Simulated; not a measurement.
Geometry relaxation of C$_{2}$H$_{6}$S$_{2}$

C$_{2}$H$_{6}$S$_{2}$, SMILES SCCS, computed with rPW86-PBE/STO-3G, RKS, dispersion D3(BJ)-ATM.

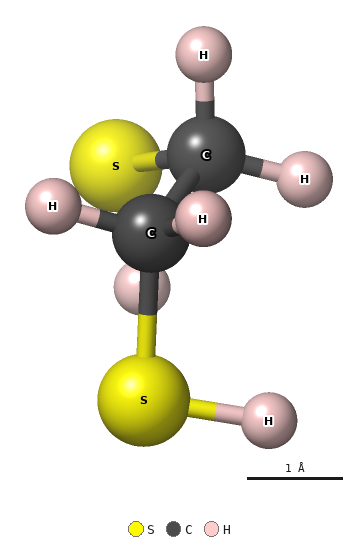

Figure 1. The input geometry (ball-and-stick view, seen at an oblique angle). Bond lengths as drawn: C–C 1.51 Å, C–H 1.09 Å, C–S 1.81 Å and H–S 1.34 Å.

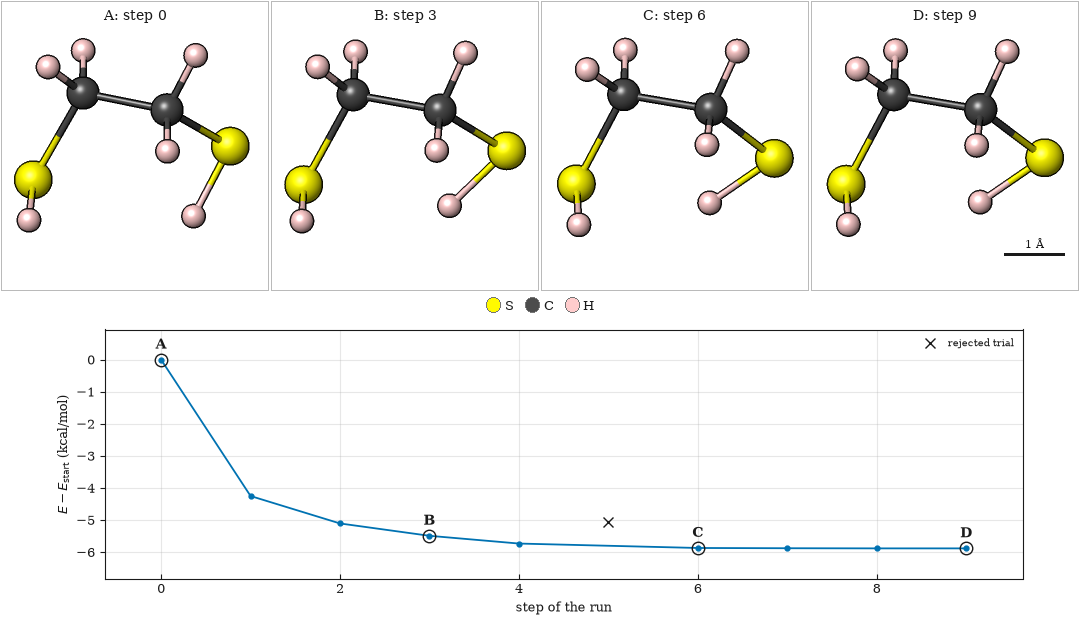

Figure 2. Frames of the relaxation (ball-and-stick view, seen at a tilt) above the curves, on which the letters mark them (the first geometry is step 0 here and step 1 in the log).

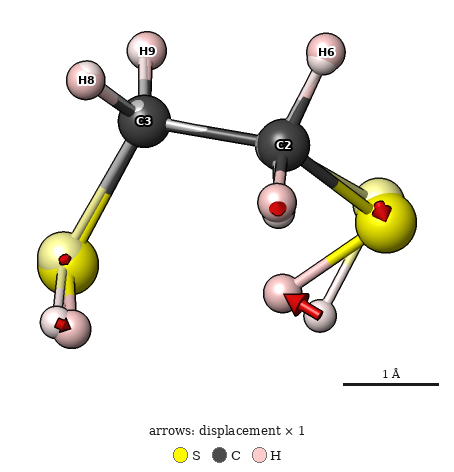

Figure 3. Start (faint) and end (solid) with the displacements as red arrows, at true length (ball-and-stick view, seen at a tilt). The two geometries are laid on each other by the best rigid fit. H5 moves most after the best rigid fit: 0.48 Å. By element the largest moves are H 0.48 Å, S 0.25 Å, C 0.08 Å. Distances before and after: C2–C3 1.514 → 1.579 Å, S1–H5 1.343 → 1.389 Å, C3–S4 1.813 → 1.846 Å, S4–H10 1.343 → 1.374 Å. Among the angles that change: C2–S1–H5 96.8° → 89.5°, S1–C2–H6 104.6° → 108.9°, C3–S4–H10 96.8° → 93.8°. Over 9 geometry steps the energy falls by 5.88 kcal/mol. Largest force component: 1.6 eV/Å at the start, 0.0012 eV/Å at the end. The line search rejected the trial step at point 5 (counted from 0) and went back. (Atoms are counted from 1 in the order of the input.)

The input that produced these results follows, with the program's output.

### Input file
```yaml
crystal:
  periodic: [false, false, false]
  atoms:
    - {symbol: S, position_ang: [0.923290, -0.459168, -1.967563]}
    - {symbol: C, position_ang: [0.362480, -0.615570, -0.250950]}
    - {symbol: C, position_ang: [-0.362480, 0.615570, 0.250950]}
    - {symbol: S, position_ang: [-1.845640, 1.009210, -0.713940]}
    - {symbol: H, position_ang: [-0.295183, -0.444103, -2.531721]}
    - {symbol: H, position_ang: [1.276990, -0.780243, 0.323724]}
    - {symbol: H, position_ang: [-0.254462, -1.507252, -0.135806]}
    - {symbol: H, position_ang: [-0.615020, 0.517720, 1.307180]}
    - {symbol: H, position_ang: [0.272900, 1.498880, 0.152200]}
    - {symbol: H, position_ang: [-2.563000, -0.065170, -0.347500]}
basis:
  gaussian:
    orbitals: STO-3G
hamiltonian:
  xc: {name: rPW86-PBE}
  dispersion: d3bjatm
relax: {}
```

Run as:
```bash
dft run in.yaml --threads 1 --pin off --max-ram 2610MiB --events-out events.jsonl --progress --plain --runs-dir runs
```

### Log
```
The last accepted step is kept in runs//last_step.txt (removed where the run ends without a failure and the disk answers)
Functional definition: rPW86-PBE
  name "rPW86-PBE"
  exchange = rpw86_x
  correlation = pbe_c
469 factors; integrals over basis functions are off by at most 1.3e-5 eV
mean field evaluation 1: about -23598.9999 eV, gradient 5.4e0 eV
mean field evaluation 2: about -23599.0553 eV, gradient 4.1e0 eV
mean field evaluation 4: about -23599.1059 eV, gradient 1.6e-1 eV
mean field evaluation 8: about -23599.0376 eV, gradient 2.0e-2 eV
mean field -23599.03755940 eV, -867.2486343056 hartree, gradient 3.8e-5 eV, S^2 0.000000; 0 other end points of the search recorded, 0 dependent functions left out
the calculation of the forces begins
reference -23599.03762804 eV, -867.2486368281 hartree; 25, 25 occupied and 9, 9 virtual orbitals, 469 factors
relax step   1: F+E_penalty+E_count = -23599.29411011 eV  Δ(F+E_penalty+E_count) = +0.000e0 eV  max|allowed force component| = 1.632e0 eV/Å  Δτ_max = 0.0000 Å  (20 SCF iters, accepted)
these checks for a lower state are left out or cut short: starts, cluster_reference, orbital_swaps, neighbouring_geometries, increment
469 factors; integrals over basis functions are off by at most 1.4e-5 eV
mean field evaluation 16: about -23599.2263 eV, gradient 3.2e-1 eV
mean field -23599.22688747 eV, -867.2555919839 hartree, gradient 1.2e-5 eV, S^2 0.000000; 0 other end points of the search recorded, 0 dependent functions left out
the calculation of the forces begins
reference -23599.22695642 eV, -867.2555945177 hartree; 25, 25 occupied and 9, 9 virtual orbitals, 469 factors
relax step   2: F+E_penalty+E_count = -23599.47837657 eV  Δ(F+E_penalty+E_count) = -1.843e-1 eV  max|allowed force component| = 6.587e-1 eV/Å  Δτ_max = 0.1459 Å  (24 SCF iters, accepted)
these checks for a lower state are left out or cut short: starts, cluster_reference, orbital_swaps, neighbouring_geometries, increment
469 factors; integrals over basis functions are off by at most 1.3e-5 eV
mean field -23599.26282045 eV, -867.2569124968 hartree, gradient 1.4e-5 eV, S^2 0.000000; 0 other end points of the search recorded, 0 dependent functions left out
the calculation of the forces begins
reference -23599.26288955 eV, -867.2569150362 hartree; 25, 25 occupied and 9, 9 virtual orbitals, 469 factors
relax step   3: F+E_penalty+E_count = -23599.51546049 eV  Δ(F+E_penalty+E_count) = -3.708e-2 eV  max|allowed force component| = 3.507e-1 eV/Å  Δτ_max = 0.1023 Å  (23 SCF iters, accepted)
these checks for a lower state are left out or cut short: starts, cluster_reference, orbital_swaps, neighbouring_geometries, increment
469 factors; integrals over basis functions are off by at most 1.3e-5 eV
mean field evaluation 32: about -23599.2776 eV, gradient 2.9e-4 eV
mean field -23599.27758825 eV, -867.2574552034 hartree, gradient 1.4e-5 eV, S^2 0.000000; 0 other end points of the search recorded, 0 dependent functions left out
the calculation of the forces begins
reference -23599.27765708 eV, -867.2574577327 hartree; 25, 25 occupied and 9, 9 virtual orbitals, 469 factors
relax step   4: F+E_penalty+E_count = -23599.53214551 eV  Δ(F+E_penalty+E_count) = -1.669e-2 eV  max|allowed force component| = 3.120e-1 eV/Å  Δτ_max = 0.1173 Å  (22 SCF iters, accepted)
these checks for a lower state are left out or cut short: starts, cluster_reference, orbital_swaps, neighbouring_geometries, increment
469 factors; integrals over basis functions are off by at most 1.3e-5 eV
mean field -23599.28519509 eV, -867.2577347494 hartree, gradient 1.8e-5 eV, S^2 0.000000; 0 other end points of the search recorded, 0 dependent functions left out
the calculation of the forces begins
reference -23599.28526341 eV, -867.2577372604 hartree; 25, 25 occupied and 9, 9 virtual orbitals, 469 factors
relax step   5: F+E_penalty+E_count = -23599.54261748 eV  Δ(F+E_penalty+E_count) = -1.047e-2 eV  max|allowed force component| = 3.639e-1 eV/Å  Δτ_max = 0.1692 Å  (24 SCF iters, accepted)
these checks for a lower state are left out or cut short: starts, cluster_reference, orbital_swaps, neighbouring_geometries, increment
469 factors; integrals over basis functions are off by at most 1.5e-5 eV
mean field -23599.25737143 eV, -867.2567122490 hartree, gradient 1.9e-5 eV, S^2 0.000000; 0 other end points of the search recorded, 0 dependent functions left out
the calculation of the forces begins
reference -23599.25743953 eV, -867.2567147515 hartree; 25, 25 occupied and 9, 9 virtual orbitals, 469 factors
relax step   6: F+E_penalty+E_count = -23599.51372956 eV  Δ(F+E_penalty+E_count) = +2.889e-2 eV  max|allowed force component| = 4.681e-1 eV/Å  Δτ_max = 0.1476 Å  (24 SCF iters, rejected (line search))
these checks for a lower state are left out or cut short: starts, cluster_reference, orbital_swaps, neighbouring_geometries, increment
469 factors; integrals over basis functions are off by at most 1.4e-5 eV
mean field -23599.29113777 eV, -867.2579531391 hartree, gradient 1.3e-5 eV, S^2 0.000000; 0 other end points of the search recorded, 0 dependent functions left out
the calculation of the forces begins
reference -23599.29120602 eV, -867.2579556472 hartree; 25, 25 occupied and 9, 9 virtual orbitals, 469 factors
relax step   7: F+E_penalty+E_count = -23599.54860944 eV  Δ(F+E_penalty+E_count) = -5.992e-3 eV  max|allowed force component| = 4.669e-2 eV/Å  Δτ_max = 0.0696 Å  (23 SCF iters, accepted)
these checks for a lower state are left out or cut short: starts, cluster_reference, orbital_swaps, neighbouring_geometries, increment
469 factors; integrals over basis functions are off by at most 1.3e-5 eV
mean field -23599.29186164 eV, -867.2579797406 hartree, gradient 1.3e-5 eV, S^2 0.000000; 0 other end points of the search recorded, 0 dependent functions left out
the calculation of the forces begins
reference -23599.29192992 eV, -867.2579822501 hartree; 25, 25 occupied and 9, 9 virtual orbitals, 469 factors
relax step   8: F+E_penalty+E_count = -23599.54894890 eV  Δ(F+E_penalty+E_count) = -3.395e-4 eV  max|allowed force component| = 2.370e-2 eV/Å  Δτ_max = 0.0262 Å  (24 SCF iters, accepted)
these checks for a lower state are left out or cut short: starts, cluster_reference, orbital_swaps, neighbouring_geometries, increment
469 factors; integrals over basis functions are off by at most 1.3e-5 eV
mean field evaluation 64: about -23599.2913 eV, gradient 2.2e-1 eV
mean field -23599.29177531 eV, -867.2579765680 hartree, gradient 8.0e-6 eV, S^2 0.000000; 0 other end points of the search recorded, 0 dependent functions left out
the calculation of the forces begins
reference -23599.29184356 eV, -867.2579790765 hartree; 25, 25 occupied and 9, 9 virtual orbitals, 469 factors
relax step   9: F+E_penalty+E_count = -23599.54914455 eV  Δ(F+E_penalty+E_count) = -1.957e-4 eV  max|allowed force component| = 1.117e-2 eV/Å  Δτ_max = 0.0098 Å  (19 SCF iters, accepted)
these checks for a lower state are left out or cut short: starts, cluster_reference, orbital_swaps, neighbouring_geometries, increment
469 factors; integrals over basis functions are off by at most 1.3e-5 eV
mean field -23599.29183045 eV, -867.2579785945 hartree, gradient 4.7e-5 eV, S^2 0.000000; 0 other end points of the search recorded, 0 dependent functions left out
the calculation of the forces begins
reference -23599.29189871 eV, -867.2579811031 hartree; 25, 25 occupied and 9, 9 virtual orbitals, 469 factors
relax step  10: F+E_penalty+E_count = -23599.54915827 eV  Δ(F+E_penalty+E_count) = -1.372e-5 eV  max|allowed force component| = 1.205e-3 eV/Å  Δτ_max = 0.0022 Å  (16 SCF iters, accepted)
469 factors; integrals over basis functions are off by at most 1.3e-5 eV
mean field -23599.29183045 eV, -867.2579785945 hartree, gradient 4.7e-5 eV, S^2 0.000000; 1 other end points of the search recorded, 0 dependent functions left out
the calculation of the forces begins
reference -23599.29189871 eV, -867.2579811031 hartree; 25, 25 occupied and 9, 9 virtual orbitals, 469 factors
Total energy: -23599.54922653 eV, -867.2674377260 hartree
Atom 0 at     0.818061    -0.675009    -2.035625 Å, force     0.000045     0.000361    -0.000865 eV/Å
Atom 1 at     0.402314    -0.680569    -0.244648 Å, force    -0.000866    -0.000503    -0.000064 eV/Å
Atom 2 at    -0.365205     0.623134     0.205940 Å, force    -0.000016     0.001205     0.000463 eV/Å
Atom 3 at    -1.852080     0.997612    -0.821784 Å, force     0.000997    -0.001061     0.000952 eV/Å
Atom 4 at    -0.388529    -0.039700    -2.300071 Å, force     0.000369    -0.000249     0.000225 eV/Å
Atom 5 at     1.341609    -0.757291     0.342731 Å, force    -0.000261     0.000252    -0.000280 eV/Å
Atom 6 at    -0.221257    -1.563848     0.026404 Å, force     0.000484    -0.000340     0.000391 eV/Å
Atom 7 at    -0.644345     0.529956     1.278294 Å, force    -0.000727     0.000095    -0.000509 eV/Å
Atom 8 at     0.306876     1.500513     0.109233 Å, force     0.000519    -0.000006    -0.000051 eV/Å
Atom 9 at    -2.497569    -0.164923    -0.473900 Å, force    -0.000545     0.000246    -0.000261 eV/Å
Dipole moment:    -0.178759    -0.004156     0.260619 e Å
```

### Trajectory as extended XYZ (Å, eV, eV/Å), 10 frames, from step=1 to step=10
```
10
Properties=species:S:1:pos:R:3:forces:R:3 step=1 energy=-23599.29411
S     0.9233   -0.4592   -1.9676    1.6322  -0.1156  -0.6671
C     0.3625   -0.6156   -0.2510    0.6814  -0.6905  -0.6558
C    -0.3625    0.6156    0.2510   -0.8104   0.7572   0.2775
S    -1.8456    1.0092   -0.7139   -0.4822   1.2948  -0.8647
H    -0.2952   -0.4441   -2.5317   -1.0380   0.0731  -0.1069
H     1.2770   -0.7802    0.3237    0.4974  -0.0887   0.5062
H    -0.2545   -1.5073   -0.1358   -0.5391  -0.6416   0.2408
H    -0.6150    0.5177    1.3072   -0.1097  -0.1538   0.8689
H     0.2729    1.4989    0.1522    0.5032   0.4352  -0.0092
H    -2.5630   -0.0652   -0.3475   -0.3347  -0.8700   0.4102
10
Properties=species:S:1:pos:R:3:forces:R:3 step=2 energy=-23599.47838
S     1.0186   -0.5634   -2.0042   -0.6587   0.1388  -0.1169
C     0.3756   -0.6335   -0.2848    0.5096  -0.5558   0.0203
C    -0.3925    0.6272    0.2103    0.0329   0.6577   0.1059
S    -1.9285    1.0456   -0.7061   -0.0122  -0.1833  -0.1116
H    -0.2649   -0.3282   -2.4773    0.3366   0.0378  -0.0903
H     1.2677   -0.7904    0.3557   -0.0277   0.0840   0.1750
H    -0.2682   -1.5249   -0.1394   -0.1259  -0.1392  -0.0259
H    -0.6133    0.5177    1.2923   -0.0150  -0.1032   0.1014
H     0.2664    1.5105    0.1116    0.1196   0.1003   0.0002
H    -2.5610   -0.0908   -0.2717   -0.1593  -0.0372  -0.0581
10
Properties=species:S:1:pos:R:3:forces:R:3 step=3 energy=-23599.51546
S     0.9699   -0.5823   -2.0103   -0.3507   0.0642  -0.0877
C     0.3856   -0.6540   -0.2634    0.0914  -0.1764  -0.0964
C    -0.3771    0.6360    0.2111   -0.0584   0.1347   0.1366
S    -1.9128    1.0073   -0.7414    0.0259  -0.0863  -0.0216
H    -0.2927   -0.2300   -2.4836    0.3294  -0.0415   0.2541
H     1.2812   -0.7955    0.3818   -0.0495   0.0392  -0.0777
H    -0.2700   -1.5409   -0.0990    0.0063   0.0421   0.0037
H    -0.6062    0.5345    1.2970   -0.0111  -0.0013  -0.0592
H     0.2901    1.5174    0.1003   -0.0454  -0.0316  -0.0307
H    -2.5680   -0.1228   -0.3059    0.0621   0.0569  -0.0211
10
Properties=species:S:1:pos:R:3:forces:R:3 step=4 energy=-23599.53215
S     0.9326   -0.6068   -2.0137   -0.3120   0.0642  -0.0557
C     0.3885   -0.6701   -0.2548    0.0598  -0.0032  -0.0623
C    -0.3720    0.6344    0.2048   -0.0181  -0.0360   0.0583
S    -1.8952    0.9838   -0.7779    0.0286  -0.0483   0.0166
H    -0.3174   -0.1378   -2.4154    0.2698  -0.0633   0.1750
H     1.2948   -0.7965    0.3774   -0.0544   0.0089  -0.0387
H    -0.2673   -1.5534   -0.0677    0.0340   0.0642   0.0187
H    -0.6117    0.5475    1.2898   -0.0153   0.0166  -0.0781
H     0.2967    1.5131    0.0811   -0.0431  -0.0483  -0.0077
H    -2.5492   -0.1443   -0.3368    0.0507   0.0452  -0.0261
10
Properties=species:S:1:pos:R:3:forces:R:3 step=5 energy=-23599.54262
S     0.8514   -0.6496   -2.0257   -0.3639   0.1464  -0.0415
C     0.3983   -0.6856   -0.2413   -0.0141   0.0371  -0.0937
C    -0.3646    0.6263    0.2004    0.0418  -0.0861   0.0081
S    -1.8595    0.9688   -0.8278   -0.0090   0.0434   0.0500
H    -0.3735   -0.0211   -2.3066    0.3555  -0.1941   0.0894
H     1.3271   -0.7849    0.3604   -0.0461   0.0092   0.0117
H    -0.2470   -1.5644   -0.0029    0.0572   0.0374   0.0223
H    -0.6313    0.5539    1.2786   -0.0160   0.0095  -0.0445
H     0.3075    1.5004    0.0756   -0.0153   0.0008   0.0188
H    -2.5086   -0.1739   -0.4243    0.0098  -0.0037  -0.0206
10
Properties=species:S:1:pos:R:3:forces:R:3 step=6 energy=-23599.51373 accepted=F
S     0.7716   -0.7680   -2.0633    0.1529   0.0740   0.0869
C     0.4148   -0.6786   -0.2675   -0.1284  -0.0140   0.4681
C    -0.3701    0.6029    0.2037   -0.0632   0.3466  -0.2909
S    -1.8459    1.0324   -0.8097    0.0137  -0.0196  -0.1940
H    -0.3622   -0.0193   -2.2968   -0.2864   0.1229  -0.1454
H     1.3540   -0.6685    0.3190    0.2262  -0.2485  -0.0782
H    -0.1764   -1.5541    0.0806    0.0573  -0.1790  -0.0605
H    -0.6819    0.4678    1.2567    0.0956  -0.0567   0.2142
H     0.3023    1.4849    0.1595   -0.0359  -0.0023   0.0075
H    -2.5064   -0.1299   -0.4957   -0.0318  -0.0234  -0.0076
10
Properties=species:S:1:pos:R:3:forces:R:3 step=7 energy=-23599.54861
S     0.8070   -0.6766   -2.0383    0.0276  -0.0229  -0.0023
C     0.4062   -0.6806   -0.2438   -0.0434   0.0348  -0.0015
C    -0.3644    0.6219    0.2086    0.0115   0.0110  -0.0164
S    -1.8437    1.0056   -0.8266   -0.0360  -0.0467   0.0199
H    -0.4058   -0.0488   -2.2967    0.0164   0.0053   0.0229
H     1.3481   -0.7475    0.3406    0.0059  -0.0198  -0.0236
H    -0.2122   -1.5657    0.0344    0.0135   0.0076  -0.0024
H    -0.6516    0.5223    1.2780    0.0019   0.0056   0.0070
H     0.3094    1.4994    0.1212   -0.0097  -0.0145   0.0056
H    -2.4929   -0.1601   -0.4907    0.0123   0.0398  -0.0093
10
Properties=species:S:1:pos:R:3:forces:R:3 step=8 energy=-23599.54895
S     0.8195   -0.6799   -2.0362   -0.0198   0.0214   0.0057
C     0.4032   -0.6812   -0.2455    0.0021  -0.0025   0.0148
C    -0.3662    0.6228    0.2046   -0.0004  -0.0216   0.0067
S    -1.8552    0.9986   -0.8204    0.0237  -0.0061  -0.0102
H    -0.3828   -0.0363   -2.2989   -0.0071  -0.0033  -0.0180
H     1.3432   -0.7559    0.3413   -0.0071   0.0051   0.0055
H    -0.2182   -1.5655    0.0276   -0.0034   0.0072  -0.0001
H    -0.6447    0.5287    1.2772    0.0036   0.0001  -0.0038
H     0.3058    1.5005    0.1087   -0.0059  -0.0022  -0.0052
H    -2.5046   -0.1619   -0.4718    0.0144   0.0018   0.0044
10
Properties=species:S:1:pos:R:3:forces:R:3 step=9 energy=-23599.54915
S     0.8183   -0.6747   -2.0358    0.0007  -0.0006   0.0043
C     0.4016   -0.6803   -0.2449    0.0081  -0.0025   0.0038
C    -0.3650    0.6236    0.2061    0.0022  -0.0025   0.0003
S    -1.8517    0.9968   -0.8214   -0.0112   0.0075  -0.0052
H    -0.3882   -0.0397   -2.3007   -0.0018   0.0011  -0.0001
H     1.3405   -0.7578    0.3430    0.0025  -0.0009  -0.0020
H    -0.2227   -1.5630    0.0260   -0.0007  -0.0029  -0.0016
H    -0.6439    0.5302    1.2785    0.0004   0.0013   0.0000
H     0.3069    1.5010    0.1090    0.0029   0.0013   0.0008
H    -2.4959   -0.1662   -0.4733   -0.0031  -0.0018  -0.0004
10
Properties=species:S:1:pos:R:3:forces:R:3 step=10 energy=-23599.54916
S     0.8181   -0.6750   -2.0356    0.0000   0.0004  -0.0009
C     0.4023   -0.6806   -0.2446   -0.0009  -0.0005  -0.0001
C    -0.3652    0.6231    0.2059    0.0000   0.0012   0.0005
S    -1.8521    0.9976   -0.8218    0.0010  -0.0011   0.0010
H    -0.3885   -0.0397   -2.3001    0.0004  -0.0002   0.0002
H     1.3416   -0.7573    0.3427   -0.0003   0.0003  -0.0003
H    -0.2213   -1.5638    0.0264    0.0005  -0.0003   0.0004
H    -0.6443    0.5300    1.2783   -0.0007   0.0001  -0.0005
H     0.3069    1.5005    0.1092    0.0005   0.0000  -0.0001
H    -2.4976   -0.1649   -0.4739   -0.0005   0.0002  -0.0003
```

### Summary

```json
{"quantity": "outcome", "value": "converged"}
{"quantity": "total energy", "value": "−867.267438 hartree"}
{"quantity": "SCF energy", "value": "−867.257981 hartree"}
{"quantity": "dispersion energy", "value": "−0.009457 hartree"}
{"quantity": "basis functions", "value": "34"}
{"quantity": "largest force", "value": "0.002 eV/Å"}
{"quantity": "SCF solution under orbital rotations", "value": "stable"}
{"quantity": "dipole moment", "value": "1.52 D"}
{"quantity": "hardware", "value": "1 thread of Arm Neoverse V1, 24 GiB of memory available, shared host"}
{"quantity": "wall time", "value": "46 s"}
{"quantity": "peak memory", "value": "0.15 GiB"}
```
